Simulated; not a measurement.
# InAsH3F3: single-point calculation

InAsH3F3, SMILES [F][In-]([F])([F])[AsH3+], set up with RKS B2PLYP/def2-TZVPP.

The geometry comes from this level: PBE0-D4/def2-TZVP.

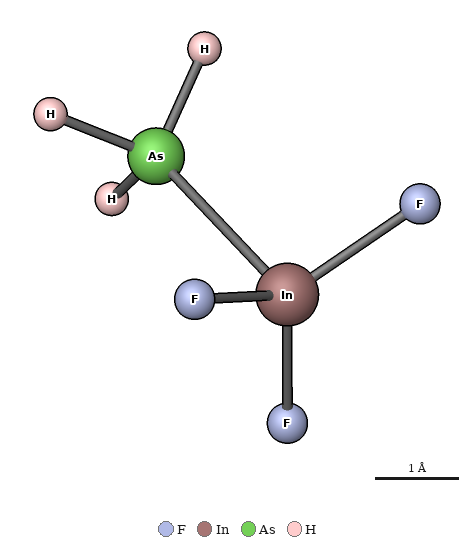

Figure 1. The input geometry (ball-and-stick view, seen at a tilt). Sticks mark near contacts.

Input:
```yaml
crystal:
  periodic: [false, false, false]
  atoms:
    - {symbol: F, position_ang: [-0.052529, -1.864281, 1.895724]}
    - {symbol: In, position_ang: [0.835427, -1.280213, 0.268310]}
    - {symbol: F, position_ang: [2.580665, -0.439862, 0.435524]}
    - {symbol: F, position_ang: [0.443913, -2.240088, -1.376080]}
    - {symbol: As, position_ang: [-0.645656, 1.000200, -0.224143]}
    - {symbol: H, position_ang: [-1.740576, 1.364995, 0.737793]}
    - {symbol: H, position_ang: [-1.411117, 1.088479, -1.513904]}
    - {symbol: H, position_ang: [0.081972, 2.313470, -0.278924]}
basis:
  gaussian: {orbitals: def2-TZVPP}
hamiltonian: {xc: {name: B2PLYP}, dispersion: d4}
```

Launched with:
```bash
dft run in.yaml --threads 4 --pin off --events-out ev --progress --plain --max-ram 10444MiB
```

Output:
```
Error: invalid value for `hamiltonian.dispersion`: no damping is tabulated for this functional; type it, or the functional that lends it
```

Outcome:

- outcome: refused by the program
- hardware: 4 threads of AMD EPYC, 23 GiB of memory available, shared host

The input was spoiled on purpose: damping. The program refused the input: “invalid value for `hamiltonian.dispersion`: no damping is tabulated for this functional; type it, or the functional that lends it”

The run behind this (8 atoms in its input) lasted 0.05 s of wall time on 4 threads of AMD EPYC 7B13. The machine was shared, and the program was a development build.
